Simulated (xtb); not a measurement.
# A workflow on CH4FGaO2 (SMILES OC[O][GaH][F])

Aim: a geometry optimisation (GFN2-xTB), then vibrational wavenumbers, then vibrational wavenumbers of CH4FGaO2. 

The calculation is run with xtb 6.7.1 later snapshot.

## Step 1: Starting point

CH4FGaO2 has 9 atoms, charge 0, and is taken as a singlet. As SMILES, `OC[O][GaH][F]`. The shape comes from GFN2-xTB, which is rough for such elements, and wasn't checked as a minimum. This is one conformer, not always the lowest. The run starts from this shape.

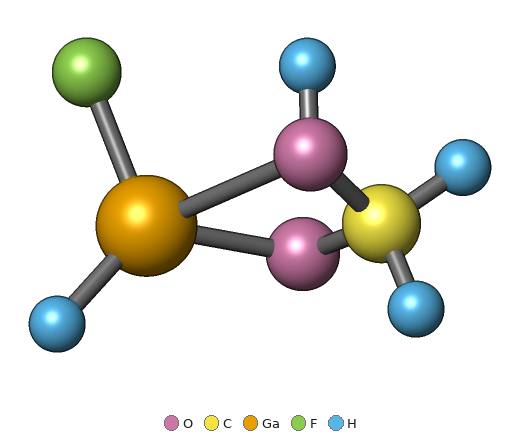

The structure, seen from a chosen angle (oxygen pink, carbon yellow, gallium amber, fluorine green, hydrogen blue).

## Step 2: A geometry optimisation at GFN2-xTB (ALPB furane) (run 1)

File .CHRG:

```
0
```

File .UHF:

```
0
```

File start.xyz:

```xyz
9
start
O      0.70735     0.52100     0.72329
C      0.71654    -0.84851     0.30996
O     -0.25503    -1.03627    -0.64754
Ga    -1.25917     0.47434    -0.44203
F     -0.78188     1.81511    -1.46148
H      1.21968     1.03133     0.07507
H      1.70322    -1.12478    -0.08194
H      0.50816    -1.43338     1.21533
H     -2.55889     0.60116     0.30934
```

Command:

```bash
$ xtb start.xyz --alpb furane -o vtight --gfn2 > start.out
```

The log of the run:

```text
* xtb version 6.7.1
[...]
      * Solvation model:               ALPB
        Solvent                        furane
[...]
        Solvent mass                       6.8070E+01 g/mol
[...]
          :  # basis functions                  30          :
[...]
          :  # electrons                        30          :
[...]
          :  Hamiltonian                  GFN2-xTB          :
[...]
          :  net charge                          0          :
          :  unpaired electrons                  0          :
[...]
   *** convergence criteria satisfied after 11 iterations ***
[...]
   *** GEOMETRY OPTIMIZATION CONVERGED AFTER 12 ITERATIONS ***
[...]
   *** convergence criteria satisfied after 3 iterations ***
[...]
         ::                     SUMMARY                     ::
         :::::::::::::::::::::::::::::::::::::::::::::::::::::
         :: total energy             -18.348154871807 Eh    ::
         :: w/o Gsasa/hb/shift       -18.343104007795 Eh    ::
         :: gradient norm              0.000132220132 Eh/a0 ::
         :: HOMO-LUMO gap              5.386864771163 eV    ::
         ::.................................................::
         :: SCC energy               -18.421882065709 Eh    ::
         :: -> isotropic ES            0.087780309340 Eh    ::
         :: -> anisotropic ES          0.001411353940 Eh    ::
         :: -> anisotropic XC         -0.001584562743 Eh    ::
         :: -> dispersion             -0.004282086003 Eh    ::
         :: -> Gsolv                  -0.009427254293 Eh    ::
         ::    -> Gelec               -0.004376390282 Eh    ::
         ::    -> Gsasa               -0.007026434490 Eh    ::
         ::    -> Ghb                 -0.000011034443 Eh    ::
         ::    -> Gshift               0.001986604922 Eh    ::
[...]
        15        2.0000           -0.4358308             -11.8596 (HOMO)
        16                         -0.2378672              -6.4727 (LUMO)
[...]
     #   Z          covCN         q      C6AA      α(0)
     1   8          2.112    -0.354    19.921     6.028
     2   6          3.974     0.220    17.103     5.876
     3   8          1.604    -0.392    20.722     6.144
     4  31          3.247     0.266   211.986    32.651
     5   9          0.693    -0.297    12.300     4.141
     6   1          0.804     0.362     0.560     1.176
     7   1          0.924     0.059     2.208     2.324
     8   1          0.923     0.060     2.201     2.320
     9   1          0.914     0.074     2.039     2.234
[...]
molecular dipole:
                 x           y           z       tot (Debye)
 q only:        0.650      -0.182       1.042
   full:        0.734      -0.293       1.065       3.370
molecular quadrupole (traceless):
[...]
          | TOTAL ENERGY              -18.348154871807 Eh   |
          | GRADIENT NORM               0.000132220132 Eh/α |
          | HOMO-LUMO GAP               5.386864771163 eV   |
           -------------------------------------------------
[...]
```

Standard error:

```text
normal termination of xtb
```

Wall time 0.054 s (1 thread of Arm Neoverse V2, shared host).

The path in brief:

```
step  energy from the first frame kept (eV)
   0                                 0.0000
   1                                -0.0030
   2                                -0.0053
   3                                -0.0059
   4                                -0.0066
   5                                -0.0069
   6                                -0.0070
   7                                -0.0070
   8                                -0.0070
   9                                -0.0071
  10                                -0.0071
  11                                -0.0071
```

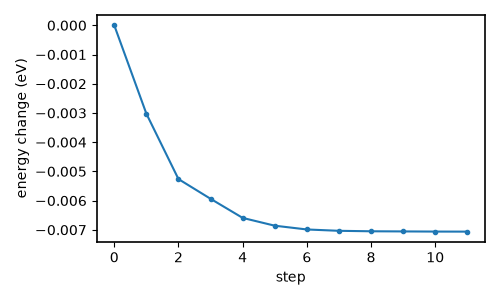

Energy along the run.

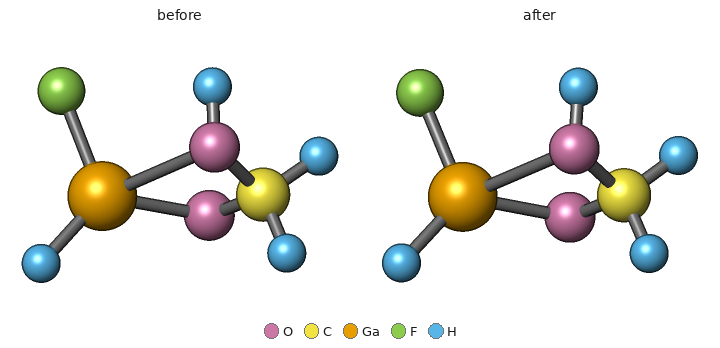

Before and after, at one scale.

After the run. Bond lengths: O1–C2 1.434 Å, C2–O3 1.381 Å, O3–Ga4 1.830 Å, Ga4–F5 1.758 Å, O1–H6 0.971 Å, C2–H7 1.096 Å, C2–H8 1.098 Å, Ga4–H9 1.506 Å. Some angles: O1–C2–O3 108.6°, C2–O3–Ga4 101.4°, O3–Ga4–F5 114.8°, O1–C2–H7 110.7°, O1–C2–H8 106.1°, O3–C2–H7 110.5°, O3–C2–H8 111.2°, C2–O1–H6 108.9°, O3–Ga4–H9 127.2°, F5–Ga4–H9 116.8°.

## Step 3: The harmonic vibrations at GFN2-xTB (ALPB furane) (run 2)

File start.xyz:

```xyz
9

O      0.68137     0.52047     0.72501
C      0.71596    -0.85023     0.30366
O     -0.27034    -1.04613    -0.64346
Ga    -1.26671     0.47614    -0.44708
F     -0.83046     1.78960    -1.53162
H      1.29610     1.03372     0.17556
H      1.69932    -1.10450    -0.10818
H      0.52643    -1.44969     1.20381
H     -2.55169     0.63061     0.32228
```

Command:

```bash
$ xtb start.xyz --gfn 2 --uhf 0 --alpb furane --hess | tee run.log
```

The log of the run:

```text
* xtb version 6.7.1
[...]
      * Solvation model:               ALPB
        Solvent                        furane
[...]
        Solvent mass                       6.8070E+01 g/mol
[...]
          :  # basis functions                  30          :
[...]
          :  # electrons                        30          :
[...]
          :  Hamiltonian                  GFN2-xTB          :
[...]
          :  net charge                          0          :
          :  unpaired electrons                  0          :
[...]
   *** convergence criteria satisfied after 12 iterations ***
[...]
         ::                     SUMMARY                     ::
         :::::::::::::::::::::::::::::::::::::::::::::::::::::
         :: total energy             -18.348154871446 Eh    ::
         :: w/o Gsasa/hb/shift       -18.343104016656 Eh    ::
         :: gradient norm              0.000131928103 Eh/a0 ::
         :: HOMO-LUMO gap              5.386882820213 eV    ::
         ::.................................................::
         :: SCC energy               -18.421882390968 Eh    ::
         :: -> isotropic ES            0.087779822801 Eh    ::
         :: -> anisotropic ES          0.001411446747 Eh    ::
         :: -> anisotropic XC         -0.001584567670 Eh    ::
         :: -> dispersion             -0.004282085469 Eh    ::
         :: -> Gsolv                  -0.009427244091 Eh    ::
         ::    -> Gelec               -0.004376389301 Eh    ::
         ::    -> Gsasa               -0.007026425298 Eh    ::
         ::    -> Ghb                 -0.000011034414 Eh    ::
         ::    -> Gshift               0.001986604922 Eh    ::
[...]
        15        2.0000           -0.4358310             -11.8596 (HOMO)
        16                         -0.2378664              -6.4727 (LUMO)
[...]
     #   Z          covCN         q      C6AA      α(0)
     1   8          2.112    -0.354    19.921     6.028
     2   6          3.974     0.220    17.103     5.876
     3   8          1.604    -0.392    20.722     6.144
     4  31          3.247     0.266   211.986    32.651
     5   9          0.693    -0.297    12.300     4.141
     6   1          0.804     0.362     0.560     1.176
     7   1          0.924     0.059     2.208     2.324
     8   1          0.923     0.060     2.201     2.320
     9   1          0.914     0.074     2.039     2.234
[...]
molecular dipole:
                 x           y           z       tot (Debye)
 q only:        0.650      -0.182       1.042
   full:        0.734      -0.293       1.065       3.370
molecular quadrupole (traceless):
[...]
 projected vibrational frequencies (cm⁻¹)
eigval :       -0.00    -0.00    -0.00     0.00     0.00     0.00
eigval :       72.79   118.74   157.16   186.59   337.01   387.31
eigval :      423.76   452.92   491.79   629.17   932.28  1009.02
eigval :     1059.58  1167.26  1229.41  1310.58  1480.09  1878.28
eigval :     2893.25  2913.68  3398.84
 reduced masses (amu)
    1:      9.10    2:     11.26    3:     11.26    4:      8.95    5:      9.50    6:      7.24
    7:      5.38    8:      3.04    9:      6.30   10:     10.87   11:      1.23   12:      5.03
[...]
          | TOTAL ENERGY              -18.348154870088 Eh   |
          | TOTAL ENTHALPY            -18.288567136581 Eh   |
          | TOTAL FREE ENERGY         -18.328692763468 Eh   |
          | GRADIENT NORM               0.000131893824 Eh/α |
[...]
```

Standard error:

```text
normal termination of xtb
```

It took 0.15 s on 1 thread of Arm Neoverse V2, shared host.

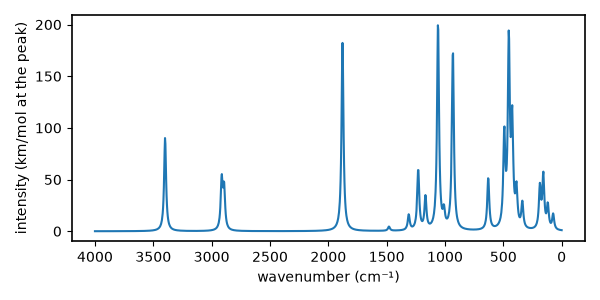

Harmonic infrared spectrum, unscaled, lines broadened by 10 cm⁻¹.

## Step 4: The harmonic vibrations at GFN2-xTB (ALPB furane) (run 3)

File xcontrol:

```
$chrg 0
$spin 0
$thermo
   temp=50.0,100.0,200.0,300.0,400.0,500.0
$end
```

File mol.xyz:

```xyz
9
CH4FGaO2
O      0.68137000     0.52046900     0.72501400
C      0.71596500    -0.85022900     0.30365800
O     -0.27033900    -1.04612600    -0.64345500
Ga    -1.26671400     0.47613900    -0.44707900
F     -0.83046100     1.78960300    -1.53161700
H      1.29610200     1.03372300     0.17556100
H      1.69931900    -1.10449700    -0.10817800
H      0.52643100    -1.44969200     1.20381300
H     -2.55169200     0.63061000     0.32228200
```

Command:

```bash
$ xtb mol.xyz --hess --gfn 2 -I xcontrol --alpb furane > mol.out 2> xtb.err
```

The log of the run:

```text
* xtb version 6.7.1
[...]
      * Solvation model:               ALPB
        Solvent                        furane
[...]
        Solvent mass                       6.8070E+01 g/mol
[...]
          :  # basis functions                  30          :
[...]
          :  # electrons                        30          :
[...]
          :  Hamiltonian                  GFN2-xTB          :
[...]
          :  net charge                          0          :
          :  unpaired electrons                  0          :
[...]
   *** convergence criteria satisfied after 12 iterations ***
[...]
         ::                     SUMMARY                     ::
         :::::::::::::::::::::::::::::::::::::::::::::::::::::
         :: total energy             -18.348154871804 Eh    ::
         :: w/o Gsasa/hb/shift       -18.343104007268 Eh    ::
         :: gradient norm              0.000132394956 Eh/a0 ::
         :: HOMO-LUMO gap              5.386859686752 eV    ::
         ::.................................................::
         :: SCC energy               -18.421881991356 Eh    ::
         :: -> isotropic ES            0.087779913349 Eh    ::
         :: -> anisotropic ES          0.001411362796 Eh    ::
         :: -> anisotropic XC         -0.001584577239 Eh    ::
         :: -> dispersion             -0.004282085080 Eh    ::
         :: -> Gsolv                  -0.009427256489 Eh    ::
         ::    -> Gelec               -0.004376391953 Eh    ::
         ::    -> Gsasa               -0.007026435019 Eh    ::
         ::    -> Ghb                 -0.000011034438 Eh    ::
         ::    -> Gshift               0.001986604922 Eh    ::
[...]
        15        2.0000           -0.4358308             -11.8596 (HOMO)
        16                         -0.2378671              -6.4727 (LUMO)
[...]
     #   Z          covCN         q      C6AA      α(0)
     1   8          2.112    -0.354    19.921     6.028
     2   6          3.974     0.220    17.103     5.876
     3   8          1.604    -0.392    20.722     6.144
     4  31          3.247     0.266   211.986    32.651
     5   9          0.693    -0.297    12.300     4.141
     6   1          0.804     0.362     0.560     1.176
     7   1          0.924     0.059     2.208     2.324
     8   1          0.923     0.060     2.201     2.320
     9   1          0.914     0.074     2.039     2.234
[...]
molecular dipole:
                 x           y           z       tot (Debye)
 q only:        0.650      -0.182       1.042
   full:        0.734      -0.293       1.065       3.370
molecular quadrupole (traceless):
[...]
 projected vibrational frequencies (cm⁻¹)
eigval :       -0.00    -0.00     0.00     0.00     0.00     0.00
eigval :       72.79   118.75   157.16   186.58   337.01   387.31
eigval :      423.79   452.93   491.79   629.17   932.28  1009.03
eigval :     1059.59  1167.27  1229.41  1310.58  1480.09  1878.28
eigval :     2893.21  2913.73  3398.77
 reduced masses (amu)
    1:      7.24    2:     11.09    3:      8.55    4:      7.44    5:     14.31    6:     10.74
    7:      5.38    8:      3.04    9:      6.30   10:     10.87   11:      1.23   12:      5.03
[...]
          | TOTAL ENERGY              -18.348154870446 Eh   |
          | TOTAL ENTHALPY            -18.279175839391 Eh   |
          | TOTAL FREE ENERGY         -18.358279846943 Eh   |
          | GRADIENT NORM               0.000132366977 Eh/α |
[...]
```

Standard error:

```text
normal termination of xtb
```

It also wrote vibspectrum:

```text
$vibrational spectrum
#  mode     symmetry     wave number   IR intensity    selection rules
#                         cm**(-1)      (km*mol⁻¹)        IR
     1                      -0.00         0.00000          -
     2                      -0.00         0.00000          -
     3                       0.00         0.00000          -
     4                       0.00         0.00000          -
     5                       0.00         0.00000          -
     6                       0.00         0.00000          -
     7        a             72.79        14.88002         YES
     8        a            118.75        22.86991         YES
     9        a            157.16        51.33114         YES
    10        a            186.58        40.24333         YES
    11        a            337.01        24.71186         YES
    12        a            387.31        35.43264         YES
    13        a            423.79        98.09042         YES
    14        a            452.93       178.46442         YES
    15        a            491.79        88.06729         YES
    16        a            629.17        50.46716         YES
    17        a            932.28       174.14734         YES
    18        a           1009.03        15.29363         YES
    19        a           1059.59       200.35949         YES
    20        a           1167.27        31.24933         YES
    21        a           1229.41        58.67332         YES
    22        a           1310.58        14.87301         YES
    23        a           1480.09         4.06695         YES
    24        a           1878.28       182.12145         YES
    25        a           2893.21        39.13818         YES
    26        a           2913.73        47.58487         YES
    27        a           3398.77        90.50521         YES
$end
```

It took 0.15 s on 1 thread of Arm Neoverse V2, shared host.

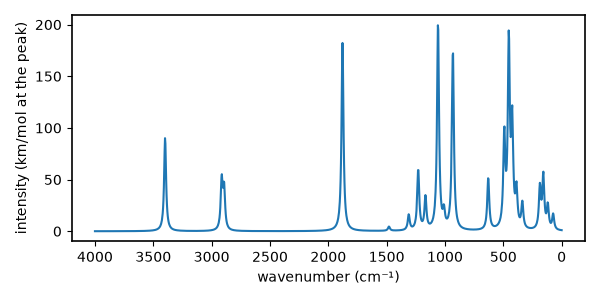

Harmonic infrared spectrum, unscaled, lines broadened by 10 cm⁻¹.

## Step 5: What came out

| quantity | value |
| --- | --- |
| run 1, GFN2-xTB: total energy at the end | -18.34815 Eh |
| run 1, GFN2-xTB: dipole moment | 3.37 D |
| run 1, GFN2-xTB: HOMO energy | -11.86 eV |
| run 1, GFN2-xTB: LUMO energy | -6.47 eV |
| run 1, GFN2-xTB: HOMO–LUMO gap | 5.39 eV |
| run 1, GFN2-xTB: dispersion energy | -11.24 kJ/mol |
| run 1, GFN2-xTB: solvent term in the energy | -24.8 kJ/mol |
| run 1, GFN2-xTB: mean polarisability (D4 model) | 62.9 bohr³ |
| run 2, GFN2-xTB: lowest harmonic wavenumber | 73 cm⁻¹ |
| run 2, GFN2-xTB: highest harmonic wavenumber | 3399 cm⁻¹ |
| run 2, GFN2-xTB: zero-point energy | 134.8 kJ/mol |

In words: The optimisation (run 1, GFN2-xTB) took 12 steps and changed the energy by -0.007 eV. Mulliken charges (run 1, GFN2-xTB) run from -0.39 on O3 to +0.36 on H6. All 21 modes (run 2, GFN2-xTB) are real, so the shape is a minimum at this level. All 21 modes (run 3, GFN2-xTB) are real, so the shape is a minimum at this level. Mulliken charges (run 3, GFN2-xTB) run from -0.39 on O3 to +0.36 on H6.
